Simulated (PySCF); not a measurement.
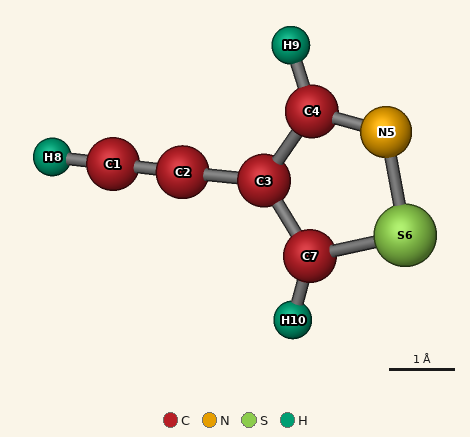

**Figure 1.** The structure (ball-and-stick view, seen at a tilt; atoms are numbered from 1 in the order of the input). Bond lengths as drawn: C–C 1.20 to 1.42 Å, C–H 1.05 to 1.08 Å, C–N 1.30 Å, C–S 1.71 Å and N–S 1.63 Å.

**Excited-state calculation, with input and output: C$_{5}$H$_{3}$NS**

The run: excited-state calculation of C$_{5}$H$_{3}$NS, SMILES C#Cc1cnsc1. Method and program: TDDFT PBE0/def2-SVPD, vertical, gas phase, core orbitals frozen in the response (PySCF 2.14.0).

The geometry comes from this level: GFN2-xTB.

Input:
```
{"job": {"kind": "uv", "xc": "PBE0", "basis": "def2-SVPD", "nstates": 6, "ntriplets": 2}, "charge": 0, "multiplicity": 1}
C      2.482533    -0.283909     0.526364
C      1.316004    -0.177140     0.263707
C     -0.051739    -0.034063    -0.035828
C     -0.862644     1.060088     0.369428
N     -2.108118     1.014202    -0.005498
S     -2.417943    -0.334693    -0.871200
C     -0.814591    -0.918266    -0.760170
H      3.501791    -0.377855     0.754673
H     -0.518026     1.898466     0.949337
H     -0.518385    -1.842175    -1.213340
```

The first line tells a small driver script what to run in PySCF; the rest is the geometry in Å.

Hardware: 1 CPU thread, shared host.

Command:
```bash
OMP_NUM_THREADS=1 python <driver script> task.json out
```

What the program printed:
```
coarse grid: 9976 points
cycle   1  E = -644.3635530280  dE =  1.372e+00  |g| = 3.539e-01  |ddm| = 1.457e+01
cycle   2  E = -644.3444021085  dE =  1.915e-02  |g| = 4.413e-01  |ddm| = 2.774e+00
cycle   3  E = -644.3935884917  dE = -4.919e-02  |g| = 1.328e-01  |ddm| = 1.208e+00
cycle   4  E = -644.3976132154  dE = -4.025e-03  |g| = 4.370e-02  |ddm| = 3.093e-01
cycle   5  E = -644.3980821880  dE = -4.690e-04  |g| = 1.707e-02  |ddm| = 1.225e-01
cycle   6  E = -644.3981552250  dE = -7.304e-05  |g| = 6.618e-03  |ddm| = 5.186e-02
cycle   7  E = -644.3981656332  dE = -1.041e-05  |g| = 2.079e-03  |ddm| = 1.657e-02
cycle   8  E = -644.3981666604  dE = -1.027e-06  |g| = 5.699e-04  |ddm| = 3.815e-03
final grid: 94896 points
cycle   9  E = -644.4685347971  dE = -1.572e-05  |g| = 7.807e-03  |ddm| = 1.528e-01
cycle  10  E = -644.4685074457  dE =  2.735e-05  |g| = 1.255e-02  |ddm| = 4.372e-02
cycle  11  E = -644.4685499716  dE = -4.253e-05  |g| = 2.075e-03  |ddm| = 2.644e-02
cycle  12  E = -644.4685510330  dE = -1.061e-06  |g| = 4.048e-04  |ddm| = 4.066e-03
cycle  13  E = -644.4685510708  dE = -3.779e-08  |g| = 1.504e-04  |ddm| = 9.395e-04
cycle  14  E = -644.4685510758  dE = -5.031e-09  |g| = 6.293e-05  |ddm| = 3.994e-04
cycle  15  E = -644.4685510768  dE = -9.975e-10  |g| = 1.840e-05  |ddm| = 1.800e-04
```

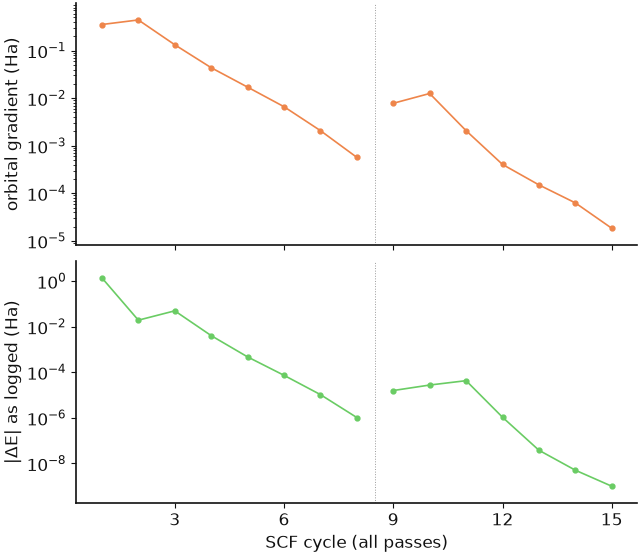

**Figure 2.** Convergence of the self-consistent field: orbital gradient and size of the energy change against the SCF cycle. The dotted line marks the change from a coarse to the final integration grid. The first 8 cycles use a coarse grid, the final grid takes over at cycle 9, and the field converges after 15 cycles in all.

```
converged SCF energy = -644.4685510768

Static polarisability (au): isotropic 81.430, principal 48.070 71.890 124.330

Singlet excitations
state   eV       nm        f      main configurations
  1   5.1086    242.7   0.18732   H->L 0.92
  2   5.2547    235.9   0.00134   H-2->L 0.94
  3   5.8024    213.7   0.00055   H->L+2 0.76, H-3->L 0.09
  4   5.8822    210.8   0.00794   H-1->L 0.55, H->L+1 0.36
  5   5.9046    210.0   0.00036   H-3->L 0.60, H-2->L+1 0.23, H->L+2 0.13
  6   6.1904    200.3   0.16296   H->L+1 0.47, H-1->L 0.37, H-2->L+2 0.09

Triplet excitations (Tamm-Dancoff, eV): 3.6119 4.2197
```

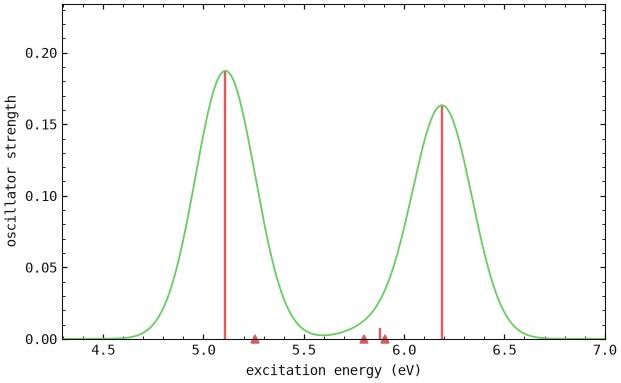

**Figure 3.** Computed excitations as sticks (degenerate states added up, dark ones marked on the axis), with a Gaussian envelope of 0.35 eV full width at half maximum, scaled to the tallest. Of the 6 states the lowest lies at 5.11 eV (f = 0.187); the strongest line is at 5.11 eV, or 243 nm (f = 0.187).

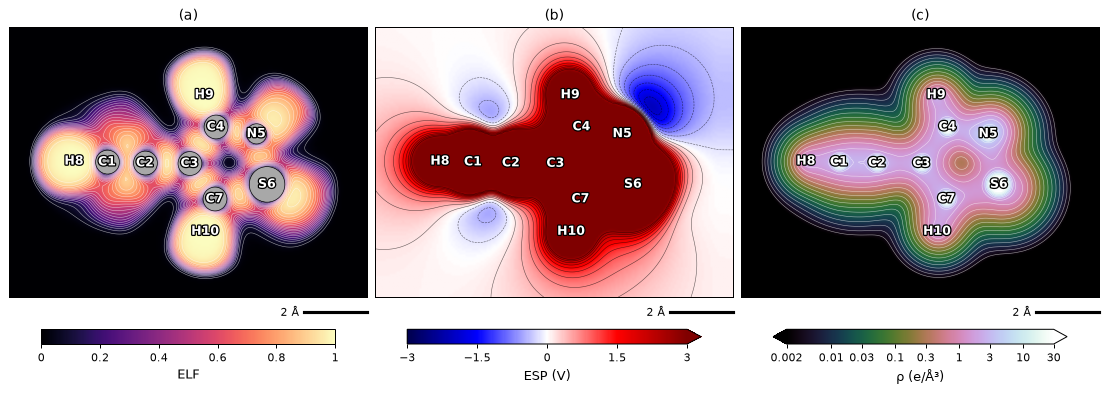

**Figure 4.** (a) ELF; (b) molecular electrostatic potential; (c) total electron density on the molecular plane. Grey discs, where drawn, cover atomic cores. The section cuts through C, N, S and H sites. C–C (1.20 Å): ρ at the midpoint is about 2.7 e/Å³; the ELF peaks at about 0.85 between the atoms (a multiple bond by its length, whose ELF region spreads away from the axis). C–N (1.30 Å): ρ at the midpoint is about 2.6 e/Å³; the ELF peaks at about 0.90 between the atoms; a multiple bond by its length, whose ELF region spreads away from the axis.

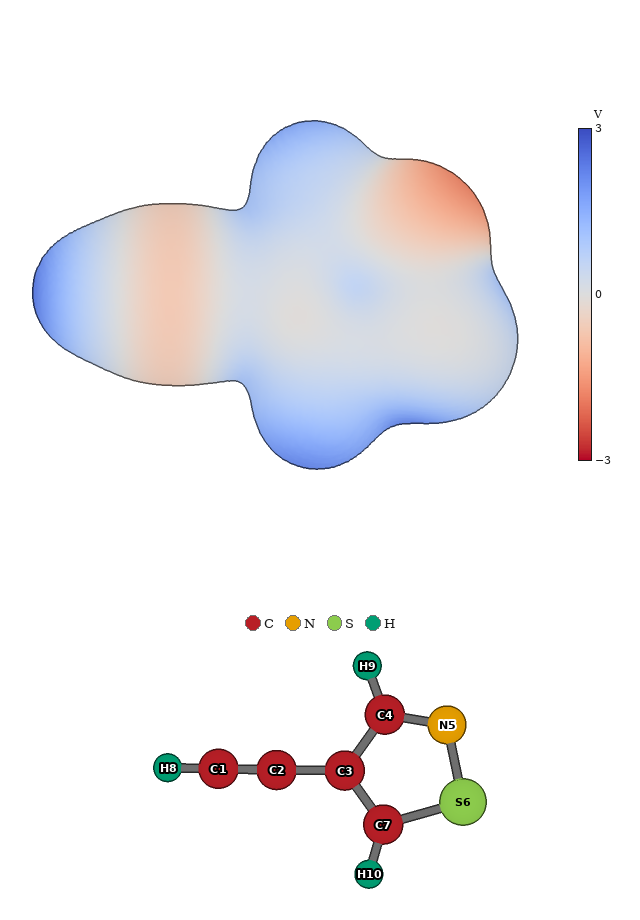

**Figure 5.** The electrostatic potential painted on the density surface at 0.004 e/bohr³, seen at a tilt; red is negative and blue positive. The bare structure is drawn below in the same view. A positive charge is drawn to the negative regions and a negative charge to the positive ones. Its dipole moment is 1.92 D.

Key numbers:

```tsv
quantity	value
outcome	converged
total energy	−644.468551 hartree
HOMO	−7.25 eV
LUMO	−1.45 eV
dipole moment	1.92 D
mean polarisability	81.43 a.u.
lowest singlet excitation	5.11 eV
wall time	21 s
peak memory	0.71 GiB
```

Hardware: one thread of Arm Neoverse V2. The machine was shared with other jobs.
